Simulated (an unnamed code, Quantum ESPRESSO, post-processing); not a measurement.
# NaF(001): dielectric constant from slabs in a field, part 3 of 7

How well do thin films like NaF(001), 5 layers screen a field, with the ions clamped and free?

Quantum ESPRESSO 7.5; plane-wave DFT, PBE, GBRV ultrasoft pseudopotentials; geometry by the unnamed code with PAW datasets.

So far. Step 3 (SCF with pw.x, 5 layers: no field): The run needed 12 iterations to bring the estimated error under 1e-10 Ry; the largest force on any atom, held or free, is 0.02 eV/Å. Step 4 (Potential by pp.x, 5 layers): The vacuum is flat to 0.2 meV/Å, so its level is well defined. Inside the slab the curve depends on the local part of the pseudopotentials; only the vacuum level has a meaning of its own.

## (5) Self-consistent run, 5 layers: field 0.1 V/Å

With the ions clamped, only the electrons screen the field of 0.1 V/Å.

Contents of n5.f1.in:

```
&control
  prefix = 'n5.f1'
  outdir = './out'
  pseudo_dir = './pseudo'
  calculation = 'scf'
  tprnfor = .true.
  tefield = .true.
  dipfield = .true.
/
&system
  ibrav = 0
  nat = 10
  ntyp = 2
  ecutwfc = 40
  ecutrho = 200
  occupations = 'fixed'
  edir = 3
  emaxpos = 0.97
  eopreg = 0.04
  eamp = 0.00194469
/
&electrons
  conv_thr = 1e-10
  mixing_beta = 0.5
  electron_maxstep = 120
/
ATOMIC_SPECIES
  Na  22.9898  na_pbe_v1.5.uspp.F.UPF
  F   18.9984  f_pbe_v1.4.uspp.F.UPF
CELL_PARAMETERS angstrom
  3.32340187160000 0.00000000000000 0.00000000000000
  0.00000000000000 3.32340187160000 0.00000000000000
  0.00000000000000 0.00000000000000 25.40000000000000
ATOMIC_POSITIONS crystal
  Na  -0.000000000000 0.000000000000 0.315643956391
  F   0.500000000000 0.500000000000 0.314643257751
  Na  0.500000000000 0.500000000000 0.407349630328
  F   -0.000000000000 0.000000000000 0.407508276429
  Na  0.000000000000 0.000000000000 0.499999995190
  F   0.500000000000 0.500000000000 0.500000004652
  Na  0.500000000000 0.500000000000 0.592650361079
  F   0.000000000000 0.000000000000 0.592491731327
  Na  0.000000000000 0.000000000000 0.684356030873
  F   0.500000000000 0.500000000000 0.685356755981
K_POINTS automatic
  8 8 1 0 0 0
```

The run is started by

```sh
$ OMP_NUM_THREADS=1 mpirun -n 8 pw.x -nk 4 -in n5.f1.in > n5.f1.out
```

The log of the run:

```text
[banner, memory and clock lines left out]
Program PWSCF v.7.5 starts
[citation notice left out]

[...]
bravais-lattice index     =            0
     lattice parameter (alat)  =       6.2803  a.u.
     unit-cell volume          =    1893.1980 (a.u.)^3
     number of atoms/cell      =           10
     number of atomic types    =            2
     number of electrons       =        80.00
     number of Kohn-Sham states=           40
     kinetic-energy cutoff     =      40.0000  Ry
     charge density cutoff     =     200.0000  Ry
     scf convergence threshold =      1.0E-10
     mixing beta               =       0.5000
     number of iterations used =            8  plain     mixing
     Exchange-correlation=  SLA  PW   PBX  PBC
                           (   1   4   3   4   0   0   0)

[...]
PseudoPot. # 1 for Na read from file:
     ./pseudo/na_pbe_v1.5.uspp.F.UPF
     Pseudo is Ultrasoft, Zval =  9.0
     Generated by new atomic code, or converted to UPF format
     Using radial grid of  819 points,  5 beta functions with:
                l(1) =   0
                l(2) =   0
                l(3) =   1
                l(4) =   1
                l(5) =   2
     Q(r) pseudized with  8 coefficients,  rinner =    1.250   1.250   1.250
                                                       1.250   1.250

     PseudoPot. # 2 for F  read from file:
     ./pseudo/f_pbe_v1.4.uspp.F.UPF
     Pseudo is Ultrasoft, Zval =  7.0
     Generated by new atomic code, or converted to UPF format
     Using radial grid of  799 points,  4 beta functions with:
                l(1) =   0
                l(2) =   0
                l(3) =   1
                l(4) =   1
     Q(r) pseudized with  8 coefficients,  rinner =    0.950   0.950   0.950

     atomic species   valence    mass     pseudopotential
     Na                9.00    22.98980     Na( 1.00)
     F                 7.00    18.99840     F ( 1.00)

     No symmetry found

[...]
number of k points=    34
[...]
Dense  grid:    90245 G-vectors     FFT dimensions: (  30,  30, 225)

     Smooth grid:    64785 G-vectors     FFT dimensions: (  25,  25, 200)

     Initial potential from superposition of free atoms

     starting charge      79.9685, renormalised to      80.0000

     negative rho (up, down):  5.922E-04 0.000E+00

     Adding external electric field

     Computed dipole along edir(3) :
        Dipole               -0.0000 Ry au,         -0.0000 Debye
        Dipole field         -0.0000 Ry au,

        E field amplitude [Ha a.u.]:  1.9447E-03
        Potential amp.        0.1792 Ry
        Total length         46.0791 bohr

     Starting wfcs are   45 randomized atomic wfcs

     Self-consistent Calculation

     iteration #  1     ecut=    40.00 Ry     beta= 0.50
     Davidson diagonalization with overlap
     ethr =  1.00E-02,  avg # of iterations =  1.0

     negative rho (up, down):  2.264E-04 0.000E+00

     Adding external electric field

     Computed dipole along edir(3) :
        Dipole                0.0327 Ry au,          0.0831 Debye
        Dipole field          0.0002 Ry au,

        E field amplitude [Ha a.u.]:  1.9447E-03
        Potential amp.        0.1592 Ry
        Total length         46.0791 bohr

     total energy              =    -720.52779077 Ry
     estimated scf accuracy    <       1.34700824 Ry

     iteration #  2     ecut=    40.00 Ry     beta= 0.50
[...]
negative rho (up, down):  1.154E-04 0.000E+00

[...]
Dipole                0.0538 Ry au,          0.1369 Debye
[...]
E field amplitude [Ha a.u.]:  1.9447E-03
[...]
total energy              =    -720.94452022 Ry
     estimated scf accuracy    <       0.31902806 Ry

     iteration #  3     ecut=    40.00 Ry     beta= 0.50
[...]
negative rho (up, down):  1.433E-04 0.000E+00

[...]
Dipole                0.0745 Ry au,          0.1895 Debye
[...]
E field amplitude [Ha a.u.]:  1.9447E-03
[...]
total energy              =    -720.98108575 Ry
     estimated scf accuracy    <       0.01811488 Ry

     iteration #  4     ecut=    40.00 Ry     beta= 0.50
[...]
negative rho (up, down):  1.816E-04 0.000E+00

[...]
Dipole                0.0658 Ry au,          0.1672 Debye
[...]
E field amplitude [Ha a.u.]:  1.9447E-03
[...]
total energy              =    -720.98294826 Ry
     estimated scf accuracy    <       0.00542487 Ry

     iteration #  5     ecut=    40.00 Ry     beta= 0.50
[...]
negative rho (up, down):  2.018E-04 0.000E+00

[...]
Dipole                0.0645 Ry au,          0.1639 Debye
[...]
E field amplitude [Ha a.u.]:  1.9447E-03
[...]
total energy              =    -720.98452398 Ry
     estimated scf accuracy    <       0.00036974 Ry

     iteration #  6     ecut=    40.00 Ry     beta= 0.50
[...]
negative rho (up, down):  2.018E-04 0.000E+00

[...]
Dipole                0.0667 Ry au,          0.1695 Debye
[...]
E field amplitude [Ha a.u.]:  1.9447E-03
[...]
total energy              =    -720.98435098 Ry
     estimated scf accuracy    <       0.00030807 Ry

[...]
iteration # 11     ecut=    40.00 Ry     beta= 0.50
[...]
negative rho (up, down):  2.144E-04 0.000E+00

[...]
Dipole                0.0663 Ry au,          0.1685 Debye
[...]
E field amplitude [Ha a.u.]:  1.9447E-03
[...]
total energy              =    -720.98445313 Ry
     estimated scf accuracy    <          9.7E-10 Ry

     iteration # 12     ecut=    40.00 Ry     beta= 0.50
[...]
negative rho (up, down):  2.145E-04 0.000E+00

[...]
Dipole                0.0663 Ry au,          0.1685 Debye
[...]
E field amplitude [Ha a.u.]:  1.9447E-03
[...]
total energy              =    -720.98445313 Ry
     estimated scf accuracy    <          4.7E-10 Ry

     iteration # 13     ecut=    40.00 Ry     beta= 0.50
[...]
negative rho (up, down):  2.146E-04 0.000E+00

[...]
Dipole                0.0663 Ry au,          0.1685 Debye
[...]
E field amplitude [Ha a.u.]:  1.9447E-03
[...]
total energy              =    -720.98445313 Ry
     estimated scf accuracy    <          2.0E-10 Ry

     iteration # 14     ecut=    40.00 Ry     beta= 0.50
[...]
negative rho (up, down):  2.146E-04 0.000E+00

[...]
Dipole                0.0663 Ry au,          0.1685 Debye
[...]
E field amplitude [Ha a.u.]:  1.9447E-03
[...]
End of self-consistent calculation

          k = 0.0000 0.0000 0.0000 (  8033 PWs)   bands (ev):

   -51.1891 -50.7739 -50.6963 -50.6486 -50.5207 -23.2452 -23.0689 -23.0689
   -22.9188 -22.8557 -22.7240 -22.6815 -22.6815 -22.6487 -22.5765 -22.5765
   -22.5543 -22.5543 -22.4260 -22.4260 -22.4139 -22.3109 -22.1843 -22.0882
   -21.8225  -4.6513  -4.3953  -4.0641  -3.8698  -3.8698  -3.7438  -3.6875
    -3.6875  -3.6029  -3.6029  -3.4763  -3.4763  -3.3756  -3.1452  -3.1452

          k = 0.0000 0.1250 0.0000 (  8085 PWs)   bands (ev):

   -51.1886 -50.7734 -50.6958 -50.6481 -50.5202 -23.2571 -23.1588 -23.0672
   -22.9345 -22.9052 -22.8152 -22.7141 -22.6797 -22.6541 -22.6398 -22.5747
   -22.5526 -22.5059 -22.4982 -22.4245 -22.3046 -22.2317 -22.1013 -22.0025
   -21.7598  -4.6242  -4.4185  -4.1568  -3.9573  -3.8654  -3.8471  -3.7618
    -3.6911  -3.6879  -3.6127  -3.5718  -3.4882  -3.3638  -3.2607  -3.1541

[...]
highest occupied level (ev):    -3.1452

!    total energy              =    -720.98445313 Ry
     estimated scf accuracy    <          1.5E-11 Ry

     The total energy is the sum of the following terms:
     one-electron contribution =   -5299.72368664 Ry
     hartree contribution      =    2671.07436029 Ry
     xc contribution           =    -119.26546932 Ry
     ewald contribution        =    2026.93057120 Ry
     electric field correction =      -0.00022866 Ry

     convergence has been achieved in  14 iterations

     Forces acting on atoms (cartesian axes, Ry/au):

     atom    1 type  1   force =     0.00000000    0.00000000    0.00117318
     atom    2 type  2   force =     0.00000000    0.00000000   -0.00262280
     atom    3 type  1   force =     0.00000000   -0.00000000    0.00206268
     atom    4 type  2   force =    -0.00000000    0.00000000   -0.00215140
     atom    5 type  1   force =     0.00000000   -0.00000000    0.00212542
     atom    6 type  2   force =    -0.00000000    0.00000000   -0.00212240
     atom    7 type  1   force =    -0.00000000   -0.00000000    0.00217152
     atom    8 type  2   force =    -0.00000000   -0.00000000   -0.00208106
     atom    9 type  1   force =    -0.00000000    0.00000000    0.00306667
     atom   10 type  2   force =     0.00000000    0.00000000   -0.00162180

     Total force =     0.006873     Total SCF correction =     0.000003

[...]
```

Numbers from this step:

```
free energy                    : -9809.4932 eV
dipole along the normal        : 0.03508 e·Å
valence top, on the run's zero : -3.145 eV
```

## (6) Electrostatic potential, 5 layers

Contents of n5.f1.pot.in:

```
&inputpp
  prefix = 'n5.f1'
  outdir = './out'
  filplot = 'n5.f1.pot.dat'
  plot_num = 11
/
```

The run is started by

```sh
$ OMP_NUM_THREADS=1 mpirun -n 8 pp.x -in n5.f1.pot.in > n5.f1.pot.out
```

This step gave:

* slope of the potential above: 0.09979 eV/Å
* upper vacuum line continued to the top atoms, over the valence top: 6.753 eV
* slope of the potential below: 0.1002 eV/Å
* lower vacuum line continued to the bottom atoms, over the valence top: 6.386 eV

The slope in the vacuum is 0.100 eV/Å for an applied 0.10 V/Å, as it should be.

Each curve counts from the valence top of its own run.

The potential energy (potential at 0.0 V/Å) oscillates, so the rows of the table below give means over windows of 2.37 Å about each position, cut where the curve ends. Its maxima inside the range that stand out by 2 % of the span (Å: eV): 8.0: 26.4, 9.1: 5.91, 10.4: 26.3, 11.5: 5.96, 12.8: 26.3, 13.9: 5.96, 15.0: 26.3, 16.3: 5.91, 17.4: 26.4. Its minima: 7.2: 5.33, 8.8: 5.27, 9.6: 5.29, 11.2: 5.32, 11.9: 5.40, 13.5: 5.40, 14.2: 5.32, 15.8: 5.29, 16.6: 5.27, 18.2: 5.33.

The runs together. Table of potential energy by z; means over each step:

```tsv
z (Å)	potential at 0.0 V/Å (eV)	potential at 0.1 V/Å (eV)
1.19	6.80	5.73
3.56	6.80	5.94
5.93	6.66	6.04
8.29	13.0	12.5
10.67	12.9	12.6
13.04	12.9	12.7
15.41	12.9	12.8
17.77	13.1	13.2
20.14	6.78	7.01
22.52	6.80	7.26
24.89	6.80	7.20
```

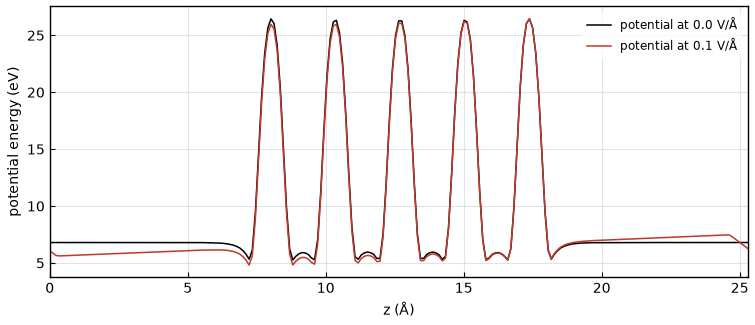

Potential energy against z.

## (7) Clamped-ion dielectric constant from the field inside the slab, 5 layers

Numbers from this step:

| Property | Result |
| --- | --- |
| change of slope in the vacuum | 0.10000 eV/Å |
| polarisability a cell | 5.052 Å³ |
| sheet polarisability 4πα/A | 5.747 Å |
| change of slope inside | 0.05368 eV/Å |
| dielectric constant | 1.863 |

Running mean over one layer period, set to zero at the slab's centre. The change of the potential energy, second field less first by z:

```tsv
z (Å)	change of the potential energy, second field less first (eV)
0	-0.209
1	-0.803
2	-0.779
3	-0.679
4	-0.579
5	-0.480
6	-0.384
7	-0.304
8	-0.246
9	-0.195
10	-0.142
11	-0.0882
12	-0.0345
13	0.0191
14	0.0728
15	0.127
16	0.180
17	0.232
18	0.285
19	0.356
20	0.447
21	0.546
22	0.646
23	0.746
24	0.726
25	0.0856
```

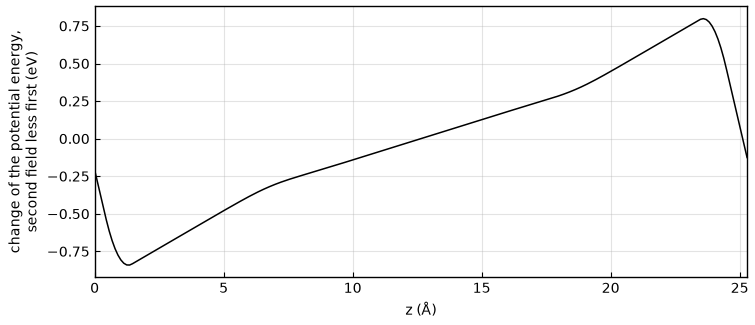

Change of the potential energy, second field less first, plotted against z.

ε = 0.1000 / 0.0537 = 1.86.

(Continued in part 4 of 7.)

[Logs are printed without paths, hosts, clocks, repeated set-up lines and the standing remarks that a program may print on its own settings, such as how far it seeks lower states.]

[Hosts, paths, dates, database ids (printed as entryN), source tags and the programs' standing remarks are cut or masked in the printed files.]

[Maps of the electrostatic potential energy from the unnamed code leave out the sawtooth potential of an applied field or a dipole correction, so their vacuum need not be flat; planar profiles and work functions include it.]
